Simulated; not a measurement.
# doublet [C3H8]+ at 6 levels

Wanted: a comparison of 6 runs (UB3LYP/6-31G*, UB2PLYP/def2-SVP, UB3LYP/def2-SVP, UCAM-B3LYP/def2-SVP, UPBE-QIDH/def2-SVP, RPA@PBE0/def2-SVP) of doublet [C3H8]+. 

The results are computed with an electronic-structure code.

30 further runs of the same task are left out: 30 set aside as unsound or not needed.

## Step 1: The structure to begin with

[C3H8]+ has 11 atoms, charge +1, and is taken as a doublet. SMILES of the parent species: `CCC`. The coordinates come from a PBE0-D4/def2-TZVP relaxation. That shape belongs to the parent species and isn't relaxed for this state.

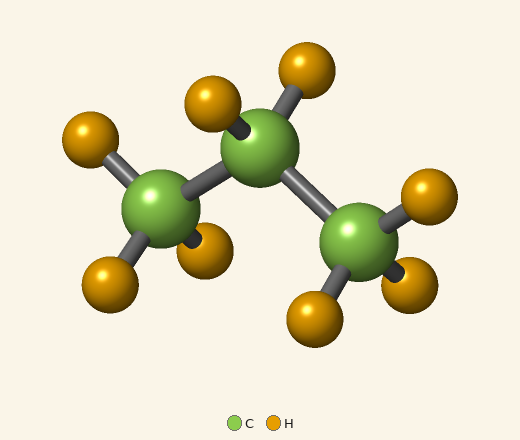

Viewed from a chosen angle; carbon green, hydrogen amber.

## Step 2: A single-point energy at UB3LYP/6-31G(d) (Cartesian functions) (run 1)

The input, run.yaml:

```yaml
crystal:
  periodic: [false, false, false]
  atoms:
    - {symbol: C, position_ang: [-0.832500, 0.724300, -0.658500]}
    - {symbol: C, position_ang: [-0.124000, 0.185100, 0.572600]}
    - {symbol: C, position_ang: [0.924300, -0.861400, 0.234500]}
    - {symbol: H, position_ang: [-1.340400, -0.077400, -1.202300]}
    - {symbol: H, position_ang: [-0.122300, 1.189000, -1.348600]}
    - {symbol: H, position_ang: [-1.581700, 1.475200, -0.396800]}
    - {symbol: H, position_ang: [0.347000, 1.012100, 1.114700]}
    - {symbol: H, position_ang: [-0.861000, -0.244700, 1.259400]}
    - {symbol: H, position_ang: [1.423000, -1.237800, 1.130800]}
    - {symbol: H, position_ang: [1.692700, -0.448800, -0.425700]}
    - {symbol: H, position_ang: [0.475000, -1.715700, -0.280200]}
basis:
  gaussian:
    orbitals: "6-31G*"
total_charge: 1
magnetization:
  spin_polarized: true
  initial_magnetization: 1
hamiltonian:
  xc: {name: B3LYP}
accuracy: high
output: {orbitals: {seedname: orbitals}}
```

Started as:

```sh
$ dft run run.yaml --threads 1 --pin off --max-ram 3480MiB --events-out events.jsonl --progress --plain --runs-dir runs
```

The log of the run:

```text
Warning: RAYON_NUM_THREADS=1 ignored (pool sized by the plan → 1); use --threads N
Functional definition: B3LYP
  name "B3LYP"
  parameter a0 = 0.2
  parameter ax = 0.72
  parameter ac = 0.81
  exchange = (1 - a0 - ax)*slater_x + ax*b88_x + a0*exact_x
  correlation = (1 - ac)*vwn_rpa_c + ac*lyp_c
1523 factors; integrals over basis functions are off by at most 3.0e-9 eV
mean field evaluation 1: about -3219.9104 eV, gradient 4.7e1 eV
mean field evaluation 2: about -3213.4825 eV, gradient 5.7e1 eV
mean field evaluation 4: about -3230.3939 eV, gradient 3.9e0 eV
mean field evaluation 8: about -3230.6312 eV, gradient 8.8e-2 eV
mean field evaluation 16: about -3230.6312 eV, gradient 1.3e-4 eV
mean field evaluation 32: about -3230.6314 eV, gradient 1.2e-6 eV
mean field evaluation 64: about -3230.4744 eV, gradient 2.2e0 eV
mean field -3230.63144436 eV, -118.7235157794 hartree, gradient 7.0e-8 eV, S^2 0.752597; 6 other end points of the search recorded, 0 dependent functions left out
reference -3230.63147582 eV, -118.7235169356 hartree; 13, 12 occupied and 48, 49 virtual orbitals, 1523 factors
Total energy: -3230.63147582 eV, -118.7235169356 hartree
```

Wall time 38 s (1 thread of Intel Xeon Platinum 8259CL at 2.50GHz (Skylake/Cascade Lake), shared host); peak memory 0.27 GiB.

## Step 3: A single-point energy at UB2PLYP/def2-SVP (run 2)

The input, in.yaml:

```yaml
crystal:
  periodic: [false, false, false]
  atoms:
    - symbol: C
      position_ang: [-0.832500, 0.724300, -0.658500]
    - symbol: C
      position_ang: [-0.124000, 0.185100, 0.572600]
    - symbol: C
      position_ang: [0.924300, -0.861400, 0.234500]
    - symbol: H
      position_ang: [-1.340400, -0.077400, -1.202300]
    - symbol: H
      position_ang: [-0.122300, 1.189000, -1.348600]
    - symbol: H
      position_ang: [-1.581700, 1.475200, -0.396800]
    - symbol: H
      position_ang: [0.347000, 1.012100, 1.114700]
    - symbol: H
      position_ang: [-0.861000, -0.244700, 1.259400]
    - symbol: H
      position_ang: [1.423000, -1.237800, 1.130800]
    - symbol: H
      position_ang: [1.692700, -0.448800, -0.425700]
    - symbol: H
      position_ang: [0.475000, -1.715700, -0.280200]
basis:
  gaussian: {orbitals: def2-SVP}
hamiltonian: {xc: {name: B2PLYP}}
total_charge: 1
accuracy: high
magnetization: {spin_polarized: true, initial_magnetization: 1}
output: {orbitals: {seedname: orbitals}}
correlation: {frozen_orbitals: {C: 1, H: 0}}
```

Started as:

```sh
$ dft run in.yaml --threads 1 --pin off --max-ram 3480MiB --events-out events.jsonl --progress --plain --runs-dir runs
```

The log of the run (excerpt; [...] marks lines left out):

```text
Warning: RAYON_NUM_THREADS=1 ignored (pool sized by the plan → 1); use --threads N
Functional definition: B2PLYP
  name "B2PLYP"
[...]
2076 factors; integrals over basis functions are off by at most 3.4e-9 eV
[...]
mean field -3219.76713389 eV, -118.3242597338 hartree, gradient 6.5e-8 eV, S^2 0.756979; 4 other end points of the search recorded, 0 dependent functions left out
3 core orbitals not correlated: weight in the atoms' cores, before any rotation towards them, 1.000 or more for the frozen orbitals, at most 0.000 for the correlated occupied ones
reference -3219.76715806 eV, -118.3242606221 hartree; 10, 9 occupied and 69, 70 virtual orbitals, 2076 factors
second order -14.59379486 eV of doubles, -0.00000000 eV of singles
Total energy: -3223.70748267 eV, -118.4690648807 hartree
```

Run time: 28 s. Hardware: 1 thread of Intel Xeon Platinum 8259CL at 2.50GHz (Skylake/Cascade Lake), shared host; peak memory 0.35 GiB.

Runs 3 to 5 aren't shown in full; the table further down has their settings and results.

## Step 4: A single-point energy at RPA@PBE0/def2-SVP (run 6)

The input, input.yaml:

```yaml
crystal:
  periodic: [false, false, false]
  atoms:
    - symbol: C
      position_ang: [-0.832500, 0.724300, -0.658500]
    - symbol: C
      position_ang: [-0.124000, 0.185100, 0.572600]
    - symbol: C
      position_ang: [0.924300, -0.861400, 0.234500]
    - symbol: H
      position_ang: [-1.340400, -0.077400, -1.202300]
    - symbol: H
      position_ang: [-0.122300, 1.189000, -1.348600]
    - symbol: H
      position_ang: [-1.581700, 1.475200, -0.396800]
    - symbol: H
      position_ang: [0.347000, 1.012100, 1.114700]
    - symbol: H
      position_ang: [-0.861000, -0.244700, 1.259400]
    - symbol: H
      position_ang: [1.423000, -1.237800, 1.130800]
    - symbol: H
      position_ang: [1.692700, -0.448800, -0.425700]
    - symbol: H
      position_ang: [0.475000, -1.715700, -0.280200]
basis:
  gaussian:
    orbitals: def2-SVP
total_charge: 1
magnetization:
  spin_polarized: true
  initial_magnetization: 1
hamiltonian:
  xc: {name: PBE0}
correlation:
  method: rpa
  frozen_orbitals: {C: 1, H: 0}
accuracy: high
```

Started as:

```sh
$ dft run input.yaml --threads 1 --pin off --max-ram 3480MiB --events-out events.jsonl --progress --plain --runs-dir runs
```

The log of the run (excerpt; [...] marks lines left out):

```text
Warning: RAYON_NUM_THREADS=1 ignored (pool sized by the plan → 1); use --threads N
Functional definition: PBE0
  name "PBE0"
[...]
2076 factors; integrals over basis functions are off by at most 3.4e-9 eV
[...]
mean field -3223.98881570 eV, -118.4794036789 hartree, gradient 8.4e-8 eV, S^2 0.753063; 6 other end points of the search recorded, 0 dependent functions left out
3 core orbitals not correlated: weight in the atoms' cores, before any rotation towards them, 1.000 or more for the frozen orbitals, at most 0.000 for the correlated occupied ones
reference -3203.69959060 eV, -117.7337884091 hartree; 10, 9 occupied and 69, 70 virtual orbitals, 2076 factors
Total energy: -3222.64837087 eV, -118.4301432400 hartree
```

Wall time 50 s (1 thread of Intel Xeon Platinum 8259CL at 2.50GHz (Skylake/Cascade Lake), shared host); peak memory 0.38 GiB.

## Step 5: All runs side by side

```csv
run,level,Cartesian functions,frozen core orbitals,energy (Eh),HOMO energy (eV),LUMO energy (eV),⟨S²⟩,wall time
1,UB3LYP/6-31G* (Cartesian functions),yes,–,-118.723517,-15.76,-14.06,0.753,38 s
2,UB2PLYP/def2-SVP,no,3,-118.469065,-17.42,-12.87,0.757,28 s
3,UB3LYP/def2-SVP,no,–,-118.634751,-15.82,-14.08,0.753,28 s
4,UCAM-B3LYP/def2-SVP,no,–,-118.542808,-17.48,-12.86,0.754,31 s
5,UPBE-QIDH/def2-SVP,no,3,-118.414781,-18.42,-12.41,0.759,29 s
6,RPA@PBE0/def2-SVP,no,3,-118.430143,–,–,0.753,50 s
```

## Step 6: Summary of results

| quantity | value |
| --- | --- |
| run 6: total energy | -118.43014 Eh |
| run 6: RPA correlation energy (valence) | -696.4 mEh |
| run 6: ⟨S²⟩ of the reference determinant | 0.753 |

**Reading.** Totals of different functionals can't be ranked against each other. All runs together took 3.4 min, the longest 50 s.
